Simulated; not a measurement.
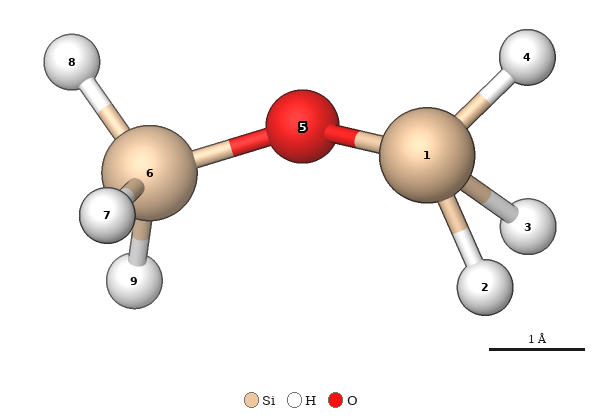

The starting structure (ball-and-stick view, seen at a tilt; atoms are numbered from 1 in the order of the input). Bond lengths as drawn: H–Si 1.49 to 1.70 Å and O–Si 1.68 to 1.69 Å.

Run report: Si2H6O, molecular dynamics (part 1 of 4)

- system: Si2H6O
- method: RKS PBE0-D4/cc-pVDZ

It belongs to a series of runs on one base structure; here: dynamics from the highest image of the converged band. Figures and captions count atoms from 1; the log counts them from 0 in places.

## The input
```yaml
crystal:
  periodic: [false, false, false]
  atoms:
    - { symbol: Si, position_ang: [-0.115881, 0.174235, 0.598809] }
    - { symbol: H, position_ang: [1.333478, -0.223427, 0.870552] }
    - { symbol: H, position_ang: [1.300135, 0.012882, -0.33348] }
    - { symbol: H, position_ang: [-0.138749, 1.367689, -0.301939] }
    - { symbol: O, position_ang: [-1.059455, -1.049498, -0.083945] }
    - { symbol: Si, position_ang: [-1.760961, -2.467057, 0.493628] }
    - { symbol: H, position_ang: [-1.925673, -2.401437, 1.983563] }
    - { symbol: H, position_ang: [-3.095433, -2.611576, -0.164392] }
    - { symbol: H, position_ang: [-0.893561, -3.637111, 0.144505] }
basis:
  gaussian: { orbitals: cc-pVDZ }
hamiltonian:
  xc: pbe0
  dispersion: d4
md:
  timestep: 0.5
  n_steps: 200
  ensemble: nve
  temperature: 300.0
  initial_velocities: maxwell_boltzmann
  seed: 2273
```

Launched with:
```bash
dft run input.yaml --threads 1 --pin off --max-ram 2048MiB --backend cpu --events-out ev --progress --plain --runs-dir out
```

## What the program printed
```
Engine: dft, aarch64-unknown-linux-gnu
Functional definition: PBE0
  parameter a = 0.25
  parameter kappa = 0.804
  parameter beta = 0.06672455060314922
  exchange = (1 - a)*pbe_x(kappa = kappa, mu = beta*pi^2/3) + a*exact_x
  correlation = pbe_c(beta = beta)
865 factors; integrals over basis functions are off by at most 4.3e-4 eV
mean field evaluation 1: about -17885.9612 eV, gradient 4.5e1 eV
mean field evaluation 2: about -17875.3518 eV, gradient 8.6e1 eV
mean field evaluation 4: about -17889.4203 eV, gradient 2.7e0 eV
mean field evaluation 8: about -17889.4744 eV, gradient 3.2e-2 eV
mean field -17889.47442090 eV, -657.4260590468 hartree, gradient 4.3e-5 eV, S^2 0.000000; 0 other end points of the search recorded, 0 dependent functions left out
the calculation of the forces begins
reference -17889.47445060 eV, -657.4260601382 hartree; 21, 21 occupied and 59, 59 virtual orbitals, 865 factors
md step     0: t =     0.00 fs  T =   300.0 K  F+E_penalty+E_count = -17889.61147043 eV  E_kin = 0.271446 eV  conserved = -17889.34002443 eV  (23 SCF iters)
these checks for a lower state are left out or cut short: starts, cluster_reference, orbital_swaps, neighbouring_geometries, increment
865 factors; integrals over basis functions are off by at most 4.4e-4 eV
mean field evaluation 16: about -17889.4499 eV, gradient 1.1e-3 eV
mean field -17889.47023068 eV, -657.4259050591 hartree, gradient 8.7e-5 eV, S^2 0.000000; 0 other end points of the search recorded, 0 dependent functions left out
the calculation of the forces begins
reference -17889.47026041 eV, -657.4259061515 hartree; 21, 21 occupied and 59, 59 virtual orbitals, 865 factors
md step     1: t =     0.50 fs  T =   295.2 K  F+E_penalty+E_count = -17889.60714585 eV  E_kin = 0.267133 eV  conserved = -17889.34001318 eV  (26 SCF iters)
[... from here on the SCF iterations and repeated set-up lines of each step are left out, up to the last step ...]
md step     2: t =     1.00 fs  T =   281.4 K  F+E_penalty+E_count = -17889.59453511 eV  E_kin = 0.254606 eV  conserved = -17889.33992904 eV  (25 SCF iters)
md step     3: t =     1.50 fs  T =   260.0 K  F+E_penalty+E_count = -17889.57506287 eV  E_kin = 0.235285 eV  conserved = -17889.33977830 eV  (25 SCF iters)
md step     4: t =     2.00 fs  T =   233.9 K  F+E_penalty+E_count = -17889.55118056 eV  E_kin = 0.211597 eV  conserved = -17889.33958356 eV  (25 SCF iters)
md step     5: t =     2.50 fs  T =   206.3 K  F+E_penalty+E_count = -17889.52600385 eV  E_kin = 0.186623 eV  conserved = -17889.33938097 eV  (25 SCF iters)
md step     6: t =     3.00 fs  T =   180.7 K  F+E_penalty+E_count = -17889.50274179 eV  E_kin = 0.163529 eV  conserved = -17889.33921324 eV  (22 SCF iters)
md step     7: t =     3.50 fs  T =   160.2 K  F+E_penalty+E_count = -17889.48403680 eV  E_kin = 0.144920 eV  conserved = -17889.33911719 eV  (22 SCF iters)
md step     8: t =     4.00 fs  T =   146.2 K  F+E_penalty+E_count = -17889.47140186 eV  E_kin = 0.132291 eV  conserved = -17889.33911124 eV  (22 SCF iters)
md step     9: t =     4.50 fs  T =   139.0 K  F+E_penalty+E_count = -17889.46493697 eV  E_kin = 0.125747 eV  conserved = -17889.33918949 eV  (22 SCF iters)
md step    10: t =     5.00 fs  T =   137.1 K  F+E_penalty+E_count = -17889.46341783 eV  E_kin = 0.124094 eV  conserved = -17889.33932425 eV  (22 SCF iters)
md step    11: t =     5.50 fs  T =   138.4 K  F+E_penalty+E_count = -17889.46471688 eV  E_kin = 0.125241 eV  conserved = -17889.33947621 eV  (23 SCF iters)
md step    12: t =     6.00 fs  T =   140.1 K  F+E_penalty+E_count = -17889.46640429 eV  E_kin = 0.126796 eV  conserved = -17889.33960794 eV  (23 SCF iters)
md step    13: t =     6.50 fs  T =   140.0 K  F+E_penalty+E_count = -17889.46633484 eV  E_kin = 0.126642 eV  conserved = -17889.33969264 eV  (23 SCF iters)
md step    14: t =     7.00 fs  T =   136.3 K  F+E_penalty+E_count = -17889.46307478 eV  E_kin = 0.123356 eV  conserved = -17889.33971861 eV  (25 SCF iters)
md step    15: t =     7.50 fs  T =   128.7 K  F+E_penalty+E_count = -17889.45610140 eV  E_kin = 0.116414 eV  conserved = -17889.33968786 eV  (23 SCF iters)
md step    16: t =     8.00 fs  T =   117.3 K  F+E_penalty+E_count = -17889.44578994 eV  E_kin = 0.106178 eV  conserved = -17889.33961167 eV  (23 SCF iters)
md step    17: t =     8.50 fs  T =   103.6 K  F+E_penalty+E_count = -17889.43324944 eV  E_kin = 0.093743 eV  conserved = -17889.33950616 eV  (23 SCF iters)
md step    18: t =     9.00 fs  T =    89.2 K  F+E_penalty+E_count = -17889.42007761 eV  E_kin = 0.080689 eV  conserved = -17889.33938827 eV  (23 SCF iters)
md step    19: t =     9.50 fs  T =    76.1 K  F+E_penalty+E_count = -17889.40809476 eV  E_kin = 0.068821 eV  conserved = -17889.33927353 eV  (24 SCF iters)
md step    20: t =    10.00 fs  T =    66.2 K  F+E_penalty+E_count = -17889.39909369 eV  E_kin = 0.059918 eV  conserved = -17889.33917528 eV  (22 SCF iters)
md step    21: t =    10.50 fs  T =    61.4 K  F+E_penalty+E_count = -17889.39462293 eV  E_kin = 0.055519 eV  conserved = -17889.33910384 eV  (22 SCF iters)
md step    22: t =    11.00 fs  T =    62.7 K  F+E_penalty+E_count = -17889.39581258 eV  E_kin = 0.056746 eV  conserved = -17889.33906706 eV  (22 SCF iters)
md step    23: t =    11.50 fs  T =    70.9 K  F+E_penalty+E_count = -17889.40324520 eV  E_kin = 0.064176 eV  conserved = -17889.33906931 eV  (22 SCF iters)
md step    24: t =    12.00 fs  T =    85.9 K  F+E_penalty+E_count = -17889.41688095 eV  E_kin = 0.077769 eV  conserved = -17889.33911200 eV  (22 SCF iters)
md step    25: t =    12.50 fs  T =   107.0 K  F+E_penalty+E_count = -17889.43604030 eV  E_kin = 0.096848 eV  conserved = -17889.33919222 eV  (22 SCF iters)
md step    26: t =    13.00 fs  T =   132.8 K  F+E_penalty+E_count = -17889.45945223 eV  E_kin = 0.120149 eV  conserved = -17889.33930276 eV  (22 SCF iters)
md step    27: t =    13.50 fs  T =   161.3 K  F+E_penalty+E_count = -17889.48536796 eV  E_kin = 0.145935 eV  conserved = -17889.33943325 eV  (22 SCF iters)
md step    28: t =    14.00 fs  T =   190.3 K  F+E_penalty+E_count = -17889.51173309 eV  E_kin = 0.172163 eV  conserved = -17889.33956984 eV  (22 SCF iters)
md step    29: t =    14.50 fs  T =   217.4 K  F+E_penalty+E_count = -17889.53641175 eV  E_kin = 0.196715 eV  conserved = -17889.33969631 eV  (25 SCF iters)
md step    30: t =    15.00 fs  T =   240.5 K  F+E_penalty+E_count = -17889.55744789 eV  E_kin = 0.217652 eV  conserved = -17889.33979539 eV  (25 SCF iters)
md step    31: t =    15.50 fs  T =   258.1 K  F+E_penalty+E_count = -17889.57334244 eV  E_kin = 0.233492 eV  conserved = -17889.33984999 eV  (25 SCF iters)
md step    32: t =    16.00 fs  T =   269.1 K  F+E_penalty+E_count = -17889.58331717 eV  E_kin = 0.243470 eV  conserved = -17889.33984669 eV  (25 SCF iters)
md step    33: t =    16.50 fs  T =   273.8 K  F+E_penalty+E_count = -17889.58751746 eV  E_kin = 0.247738 eV  conserved = -17889.33977927 eV  (25 SCF iters)
md step    34: t =    17.00 fs  T =   273.5 K  F+E_penalty+E_count = -17889.58709919 eV  E_kin = 0.247447 eV  conserved = -17889.33965248 eV  (25 SCF iters)
md step    35: t =    17.50 fs  T =   270.4 K  F+E_penalty+E_count = -17889.58414545 eV  E_kin = 0.244661 eV  conserved = -17889.33948406 eV  (24 SCF iters)
md step    36: t =    18.00 fs  T =   267.5 K  F+E_penalty+E_count = -17889.58138505 eV  E_kin = 0.242081 eV  conserved = -17889.33930365 eV  (24 SCF iters)
md step    37: t =    18.50 fs  T =   268.1 K  F+E_penalty+E_count = -17889.58173444 eV  E_kin = 0.242587 eV  conserved = -17889.33914740 eV  (24 SCF iters)
md step    38: t =    19.00 fs  T =   274.9 K  F+E_penalty+E_count = -17889.58774783 eV  E_kin = 0.248699 eV  conserved = -17889.33904903 eV  (24 SCF iters)
md step    39: t =    19.50 fs  T =   289.6 K  F+E_penalty+E_count = -17889.60110821 eV  E_kin = 0.262078 eV  conserved = -17889.33903069 eV  (24 SCF iters)
md step    40: t =    20.00 fs  T =   313.0 K  F+E_penalty+E_count = -17889.62229762 eV  E_kin = 0.283202 eV  conserved = -17889.33909595 eV  (24 SCF iters)
md step    41: t =    20.50 fs  T =   344.1 K  F+E_penalty+E_count = -17889.65054095 eV  E_kin = 0.311311 eV  conserved = -17889.33923037 eV  (24 SCF iters)
md step    42: t =    21.00 fs  T =   380.8 K  F+E_penalty+E_count = -17889.68401147 eV  E_kin = 0.344598 eV  conserved = -17889.33941354 eV  (24 SCF iters)
md step    43: t =    21.50 fs  T =   420.6 K  F+E_penalty+E_count = -17889.72015104 eV  E_kin = 0.380523 eV  conserved = -17889.33962838 eV  (24 SCF iters)
md step    44: t =    22.00 fs  T =   459.9 K  F+E_penalty+E_count = -17889.75600715 eV  E_kin = 0.416172 eV  conserved = -17889.33983527 eV  (24 SCF iters, 3 dispersion substeps)
md step    45: t =    22.50 fs  T =   496.0 K  F+E_penalty+E_count = -17889.78872800 eV  E_kin = 0.448748 eV  conserved = -17889.33998002 eV  (24 SCF iters, 3 dispersion substeps)
md step    46: t =    23.00 fs  T =   526.4 K  F+E_penalty+E_count = -17889.81634302 eV  E_kin = 0.476341 eV  conserved = -17889.34000165 eV  (24 SCF iters, 3 dispersion substeps)
md step    47: t =    23.50 fs  T =   551.3 K  F+E_penalty+E_count = -17889.83873016 eV  E_kin = 0.498870 eV  conserved = -17889.33986021 eV  (24 SCF iters, 3 dispersion substeps)
md step    48: t =    24.00 fs  T =   573.2 K  F+E_penalty+E_count = -17889.85826317 eV  E_kin = 0.518667 eV  conserved = -17889.33959580 eV  (24 SCF iters, 3 dispersion substeps)
md step    49: t =    24.50 fs  T =   596.5 K  F+E_penalty+E_count = -17889.87908877 eV  E_kin = 0.539733 eV  conserved = -17889.33935596 eV  (24 SCF iters, 3 dispersion substeps)
md step    50: t =    25.00 fs  T =   625.0 K  F+E_penalty+E_count = -17889.90477986 eV  E_kin = 0.565471 eV  conserved = -17889.33930920 eV  (24 SCF iters, 3 dispersion substeps)
md step    51: t =    25.50 fs  T =   659.2 K  F+E_penalty+E_count = -17889.93590792 eV  E_kin = 0.596412 eV  conserved = -17889.33949574 eV  (24 SCF iters, 3 dispersion substeps)
md step    52: t =    26.00 fs  T =   696.1 K  F+E_penalty+E_count = -17889.96960348 eV  E_kin = 0.629815 eV  conserved = -17889.33978806 eV  (24 SCF iters, 3 dispersion substeps)
md step    53: t =    26.50 fs  T =   730.5 K  F+E_penalty+E_count = -17890.00099987 eV  E_kin = 0.661007 eV  conserved = -17889.33999266 eV  (23 SCF iters, 3 dispersion substeps)
md step    54: t =    27.00 fs  T =   758.5 K  F+E_penalty+E_count = -17890.02633709 eV  E_kin = 0.686349 eV  conserved = -17889.33998800 eV  (23 SCF iters, 3 dispersion substeps)
md step    55: t =    27.50 fs  T =   780.1 K  F+E_penalty+E_count = -17890.04562117 eV  E_kin = 0.705809 eV  conserved = -17889.33981266 eV  (23 SCF iters, 3 dispersion substeps)
md step    56: t =    28.00 fs  T =   798.0 K  F+E_penalty+E_count = -17890.06158983 eV  E_kin = 0.722013 eV  conserved = -17889.33957693 eV  (23 SCF iters, 3 dispersion substeps)
md step    57: t =    28.50 fs  T =   816.0 K  F+E_penalty+E_count = -17890.07775361 eV  E_kin = 0.738365 eV  conserved = -17889.33938857 eV  (23 SCF iters, 3 dispersion substeps)
md step    58: t =    29.00 fs  T =   837.0 K  F+E_penalty+E_count = -17890.09665559 eV  E_kin = 0.757356 eV  conserved = -17889.33929911 eV  (27 SCF iters, 3 dispersion substeps)
md step    59: t =    29.50 fs  T =   862.1 K  F+E_penalty+E_count = -17890.11933344 eV  E_kin = 0.780006 eV  conserved = -17889.33932789 eV  (27 SCF iters, 3 dispersion substeps)
md step    60: t =    30.00 fs  T =   890.6 K  F+E_penalty+E_count = -17890.14531883 eV  E_kin = 0.805825 eV  conserved = -17889.33949389 eV  (24 SCF iters, 3 dispersion substeps)
md step    61: t =    30.50 fs  T =   920.0 K  F+E_penalty+E_count = -17890.17227251 eV  E_kin = 0.832478 eV  conserved = -17889.33979452 eV  (27 SCF iters, 3 dispersion substeps)
md step    62: t =    31.00 fs  T =   945.6 K  F+E_penalty+E_count = -17890.19576432 eV  E_kin = 0.855622 eV  conserved = -17889.34014263 eV  (27 SCF iters, 3 dispersion substeps)
md step    63: t =    31.50 fs  T =   961.8 K  F+E_penalty+E_count = -17890.21060665 eV  E_kin = 0.870262 eV  conserved = -17889.34034424 eV  (27 SCF iters, 3 dispersion substeps)
md step    64: t =    32.00 fs  T =   965.7 K  F+E_penalty+E_count = -17890.21400702 eV  E_kin = 0.873810 eV  conserved = -17889.34019686 eV  (27 SCF iters, 3 dispersion substeps)
md step    65: t =    32.50 fs  T =   960.3 K  F+E_penalty+E_count = -17890.20857198 eV  E_kin = 0.868879 eV  conserved = -17889.33969303 eV  (27 SCF iters, 3 dispersion substeps)
md step    66: t =    33.00 fs  T =   953.7 K  F+E_penalty+E_count = -17890.20208916 eV  E_kin = 0.862923 eV  conserved = -17889.33916602 eV  (23 SCF iters, 3 dispersion substeps)
md step    67: t =    33.50 fs  T =   954.2 K  F+E_penalty+E_count = -17890.20241339 eV  E_kin = 0.863342 eV  conserved = -17889.33907115 eV  (23 SCF iters, 3 dispersion substeps)
md step    68: t =    34.00 fs  T =   963.0 K  F+E_penalty+E_count = -17890.21088802 eV  E_kin = 0.871386 eV  conserved = -17889.33950219 eV  (23 SCF iters, 3 dispersion substeps)
md step    69: t =    34.50 fs  T =   973.6 K  F+E_penalty+E_count = -17890.22104654 eV  E_kin = 0.880973 eV  conserved = -17889.34007332 eV  (23 SCF iters, 3 dispersion substeps)
md step    70: t =    35.00 fs  T =   976.8 K  F+E_penalty+E_count = -17890.22416849 eV  E_kin = 0.883819 eV  conserved = -17889.34034989 eV  (23 SCF iters, 3 dispersion substeps)
md step    71: t =    35.50 fs  T =   967.7 K  F+E_penalty+E_count = -17890.21577363 eV  E_kin = 0.875557 eV  conserved = -17889.34021712 eV  (23 SCF iters, 3 dispersion substeps)
md step    72: t =    36.00 fs  T =   948.0 K  F+E_penalty+E_count = -17890.19761866 eV  E_kin = 0.857778 eV  conserved = -17889.33984091 eV  (23 SCF iters, 3 dispersion substeps)
md step    73: t =    36.50 fs  T =   923.8 K  F+E_penalty+E_count = -17890.17534297 eV  E_kin = 0.835889 eV  conserved = -17889.33945351 eV  (23 SCF iters, 3 dispersion substeps)
md step    74: t =    37.00 fs  T =   901.4 K  F+E_penalty+E_count = -17890.15484334 eV  E_kin = 0.815630 eV  conserved = -17889.33921345 eV  (23 SCF iters, 3 dispersion substeps)
md step    75: t =    37.50 fs  T =   884.8 K  F+E_penalty+E_count = -17890.13976691 eV  E_kin = 0.800578 eV  conserved = -17889.33918872 eV  (23 SCF iters, 3 dispersion substeps)
md step    76: t =    38.00 fs  T =   874.3 K  F+E_penalty+E_count = -17890.13051214 eV  E_kin = 0.791123 eV  conserved = -17889.33938901 eV  (23 SCF iters, 3 dispersion substeps)
md step    77: t =    38.50 fs  T =   866.8 K  F+E_penalty+E_count = -17890.12406252 eV  E_kin = 0.784304 eV  conserved = -17889.33975860 eV  (23 SCF iters, 3 dispersion substeps)
md step    78: t =    39.00 fs  T =   856.2 K  F+E_penalty+E_count = -17890.11480296 eV  E_kin = 0.774671 eV  conserved = -17889.34013237 eV  (23 SCF iters, 3 dispersion substeps)
md step    79: t =    39.50 fs  T =   836.6 K  F+E_penalty+E_count = -17890.09717942 eV  E_kin = 0.756931 eV  conserved = -17889.34024891 eV  (23 SCF iters, 3 dispersion substeps)
md step    80: t =    40.00 fs  T =   806.7 K  F+E_penalty+E_count = -17890.06978387 eV  E_kin = 0.729878 eV  conserved = -17889.33990625 eV  (25 SCF iters, 3 dispersion substeps)
md step    81: t =    40.50 fs  T =   772.5 K  F+E_penalty+E_count = -17890.03818738 eV  E_kin = 0.698963 eV  conserved = -17889.33922452 eV  (23 SCF iters, 3 dispersion substeps)
md step    82: t =    41.00 fs  T =   745.0 K  F+E_penalty+E_count = -17890.01278749 eV  E_kin = 0.674077 eV  conserved = -17889.33871071 eV  (22 SCF iters, 3 dispersion substeps)
md step    83: t =    41.50 fs  T =   732.1 K  F+E_penalty+E_count = -17890.00124538 eV  E_kin = 0.662428 eV  conserved = -17889.33881733 eV  (22 SCF iters, 3 dispersion substeps)
md step    84: t =    42.00 fs  T =   732.3 K  F+E_penalty+E_count = -17890.00202099 eV  E_kin = 0.662606 eV  conserved = -17889.33941455 eV  (24 SCF iters, 3 dispersion substeps)
md step    85: t =    42.50 fs  T =   736.3 K  F+E_penalty+E_count = -17890.00621434 eV  E_kin = 0.666263 eV  conserved = -17889.33995159 eV  (23 SCF iters, 3 dispersion substeps)
md step    86: t =    43.00 fs  T =   735.5 K  F+E_penalty+E_count = -17890.00553387 eV  E_kin = 0.665478 eV  conserved = -17889.34005623 eV  (23 SCF iters, 3 dispersion substeps)
md step    87: t =    43.50 fs  T =   727.5 K  F+E_penalty+E_count = -17889.99803936 eV  E_kin = 0.658271 eV  conserved = -17889.33976842 eV  (23 SCF iters, 3 dispersion substeps)
md step    88: t =    44.00 fs  T =   716.8 K  F+E_penalty+E_count = -17889.98788355 eV  E_kin = 0.648539 eV  conserved = -17889.33934419 eV  (23 SCF iters, 3 dispersion substeps)
md step    89: t =    44.50 fs  T =   710.1 K  F+E_penalty+E_count = -17889.98150926 eV  E_kin = 0.642490 eV  conserved = -17889.33901892 eV  (24 SCF iters, 3 dispersion substeps)
md step    90: t =    45.00 fs  T =   712.8 K  F+E_penalty+E_count = -17889.98391329 eV  E_kin = 0.644995 eV  conserved = -17889.33891811 eV  (23 SCF iters, 3 dispersion substeps)
md step    91: t =    45.50 fs  T =   726.7 K  F+E_penalty+E_count = -17889.99664159 eV  E_kin = 0.657566 eV  conserved = -17889.33907589 eV  (23 SCF iters, 3 dispersion substeps)
md step    92: t =    46.00 fs  T =   749.1 K  F+E_penalty+E_count = -17890.01726401 eV  E_kin = 0.677808 eV  conserved = -17889.33945564 eV  (24 SCF iters, 3 dispersion substeps)
md step    93: t =    46.50 fs  T =   773.6 K  F+E_penalty+E_count = -17890.03992795 eV  E_kin = 0.700005 eV  conserved = -17889.33992317 eV  (23 SCF iters, 3 dispersion substeps)
md step    94: t =    47.00 fs  T =   792.7 K  F+E_penalty+E_count = -17890.05751648 eV  E_kin = 0.717285 eV  conserved = -17889.34023154 eV  (23 SCF iters, 3 dispersion substeps)
md step    95: t =    47.50 fs  T =   801.8 K  F+E_penalty+E_count = -17890.06557686 eV  E_kin = 0.725458 eV  conserved = -17889.34011901 eV  (23 SCF iters, 3 dispersion substeps)
md step    96: t =    48.00 fs  T =   803.1 K  F+E_penalty+E_count = -17890.06618338 eV  E_kin = 0.726624 eV  conserved = -17889.33955954 eV  (23 SCF iters, 3 dispersion substeps)
md step    97: t =    48.50 fs  T =   805.7 K  F+E_penalty+E_count = -17890.06795863 eV  E_kin = 0.729002 eV  conserved = -17889.33895710 eV  (24 SCF iters, 3 dispersion substeps)
md step    98: t =    49.00 fs  T =   818.9 K  F+E_penalty+E_count = -17890.07986981 eV  E_kin = 0.740993 eV  conserved = -17889.33887654 eV  (23 SCF iters, 3 dispersion substeps)
md step    99: t =    49.50 fs  T =   844.0 K  F+E_penalty+E_count = -17890.10307665 eV  E_kin = 0.763658 eV  conserved = -17889.33941840 eV  (24 SCF iters, 3 dispersion substeps)
md step   100: t =    50.00 fs  T =   872.5 K  F+E_penalty+E_count = -17890.12951042 eV  E_kin = 0.789417 eV  conserved = -17889.34009329 eV  (24 SCF iters, 3 dispersion substeps)
md step   101: t =    50.50 fs  T =   893.5 K  F+E_penalty+E_count = -17890.14887307 eV  E_kin = 0.808480 eV  conserved = -17889.34039314 eV  (23 SCF iters, 3 dispersion substeps)
md step   102: t =    51.00 fs  T =   901.9 K  F+E_penalty+E_count = -17890.15623894 eV  E_kin = 0.816016 eV  conserved = -17889.34022297 eV  (25 SCF iters, 3 dispersion substeps)
md step   103: t =    51.50 fs  T =   899.7 K  F+E_penalty+E_count = -17890.15384688 eV  E_kin = 0.814041 eV  conserved = -17889.33980566 eV  (23 SCF iters, 3 dispersion substeps)
```

Timing: the PBE0-D4/cc-pVDZ dynamics run behind this (9 atoms in its input) took 10 min of wall time on one thread of Arm Neoverse V1, with a peak memory of 0.17 GiB. The host was shared, and the program was a development build.
